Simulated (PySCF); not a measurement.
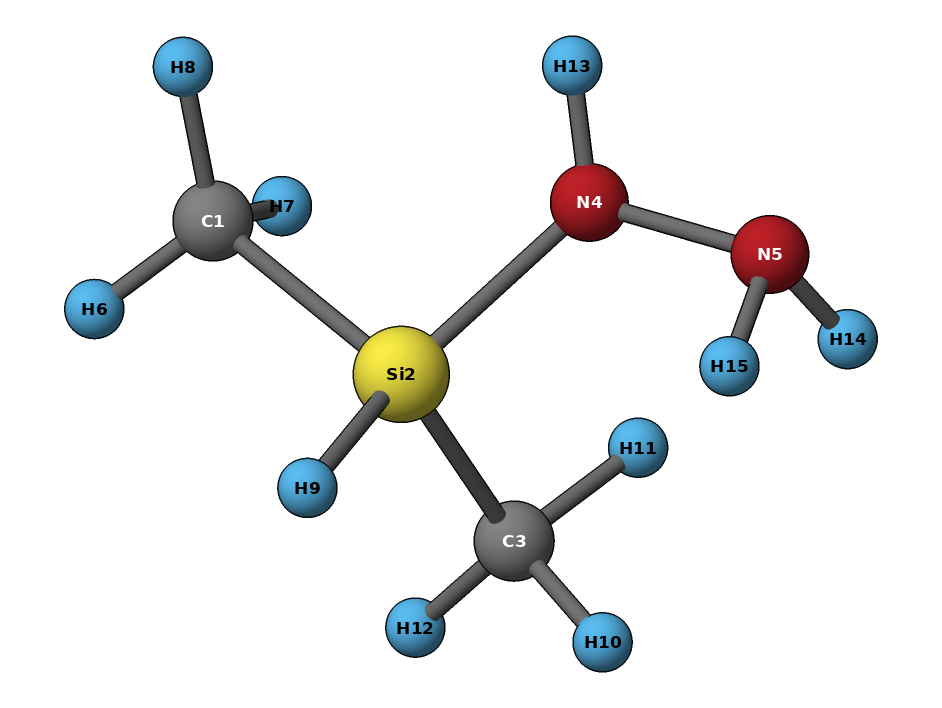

The questions are on Mulliken charges. Geometry: a distorted geometry made from a computed GFN2-xTB structure, not a minimum. Properties computed with PBE0/pcSseg-1, gas phase (PySCF 2.14.0).

List the Mulliken charges.

```csv
atom,value (e)
C1,−0.65
Si2,0.86
C3,−0.69
N4,−0.53
N5,−0.26
H6,0.12
H7,0.14
H8,0.15
H9,−0.09
H10,0.13
H11,0.16
H12,0.16
H13,0.17
H14,0.16
H15,0.16
```

Mulliken values depend strongly on the basis set and can even reverse the polarity of a bond.

Time and hardware: the PBE0/pcSseg-1 NMR shielding run behind this (15 atoms in its input) took 41 s of wall time on one thread (processor not recorded).
